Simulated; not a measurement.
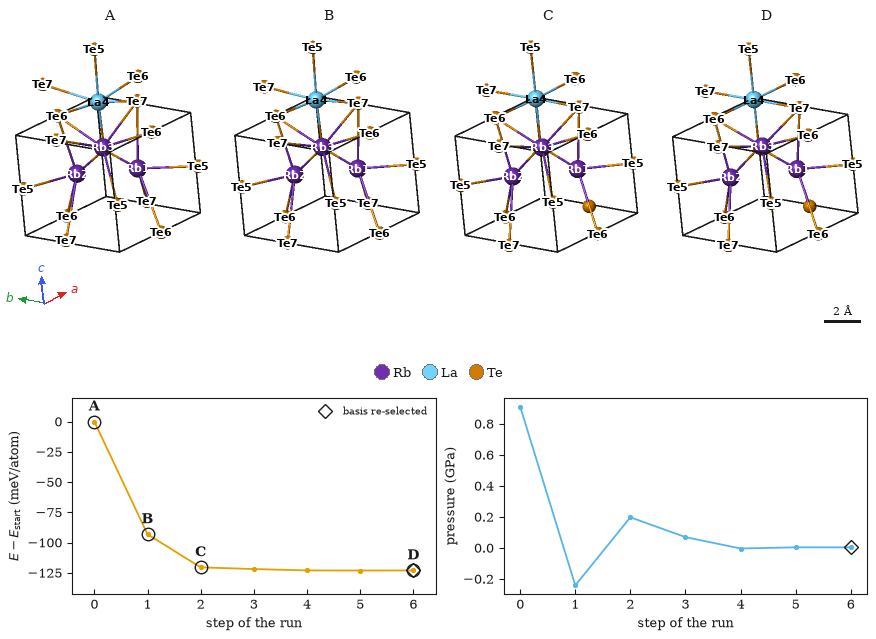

Frames of a relaxation of solid Rb3LaTe3 (built on the Tl3SbS3-160 type type), marked on the history of the run. A ball-and-stick model of the cell of the calculation, reduced to other axes, seen from a free direction. Lengths and directions refer to the drawn axes.

Case: shaken.

Method: DFT, PBEsol, plane waves, PAW.

The input:
```yaml
crystal:
  lattice:
    - [5.0705193299, 2.8803552443, 3.3690365996]
    - [-5.0346949931, 2.8751785928, 3.3194681677]
    - [0.0134290567, -5.7048309667, 3.3000615396]
  atoms:
    - { symbol: Rb, position: [0.5611266083, 0.5389246169, 0.1832762351] }
    - { symbol: Rb, position: [0.5497052608, 0.1671553908, 0.5016786406] }
    - { symbol: Rb, position: [0.2008748257, 0.5363386252, 0.5686029236] }
    - { symbol: La, position: [1.0488990082, 1.0287589044, 1.0143320979] }
    - { symbol: Te, position: [0.5250153792, 1.0348422708, 1.0073235393] }
    - { symbol: Te, position: [0.9926467707, 1.0200141695, 0.5066281109] }
    - { symbol: Te, position: [0.9743474496, 0.4376755934, 1.0032894821] }
kpoints:
  mp_grid: { grid: [4, 4, 4] }
hamiltonian:
  xc: pbesol
scf:
  occupations: { method: fermi_dirac, width: 0.05 }
relax:
  f_tol: 0.01
  cell: {}
  max_steps: 120
```

Launched with:
```bash
dft run input.yaml --threads 4 --pin off --max-ram 4608MiB --backend cpu --events-out ev --progress --plain --runs-dir out
```

> Describe the path.

Over 5 accepted moves (6 points after the start) the energy falls by 123 meV per atom. Largest force component: 1.4 eV/Å at the start, 0.0035 eV/Å at the end. Pressure: 0.91 GPa at the start and 0.00 GPa at the end. The SCF was repeated once at an unchanged geometry on a basis and grid sized afresh for the cell, which shifted the energy by less than 0.05 meV per atom at most. Te7 moves most relative to the cell: 0.41 Å roughly along [0 −1 −1]. Largest moves by element: Te 0.41 Å, Rb 0.33 Å, La 0.26 Å. The volume changes by −1.6 %, with a 6.591 → 6.638 Å (+0.7 %), b 6.681 → 6.635 Å (−0.7 %), c 6.735 → 6.634 Å (−1.5 %), α 97.7° → 97.4°, β 96.8° → 97.4°, γ 97.2° → 97.4°. Near-neighbour distances that change, for instance: La4–Te7 3.903 → 3.408 Å, La4–Te7 (another image) 2.852 → 3.227 Å, Rb2–Te5 3.246 → 3.607 Å, Rb3–Te6 3.741 → 3.388 Å. Bond angles that change, for instance: Te7–La4–Te7 162.8° → 179.6°, Te7–Rb3–Te7 129.3° → 143.3°, Te6–La4–Te6 167.1° → 179.9°. Within 0.06 Å the space group is P1 at the start and R3m at the end; at a tighter tolerance small leftover displacements or strains of the cell lower it. From step 0 to 1: Te7 moves most (0.20 Å), volume +0.1 %, energy −93.2 meV per atom. From step 1 to 2: Te7 moves most (0.19 Å), volume −2.3 %, energy −27.3 meV per atom. From step 2 to 6: Rb3 moves most (0.11 Å), volume +0.7 %, energy −2.6 meV per atom.

Time and hardware: the PBEsol relaxation behind this (7 atoms in its input) took 84 s on 4 threads of Arm Neoverse V1, with a peak memory of 0.86 GiB. The host was shared, so the time is rough. The program was a development build.
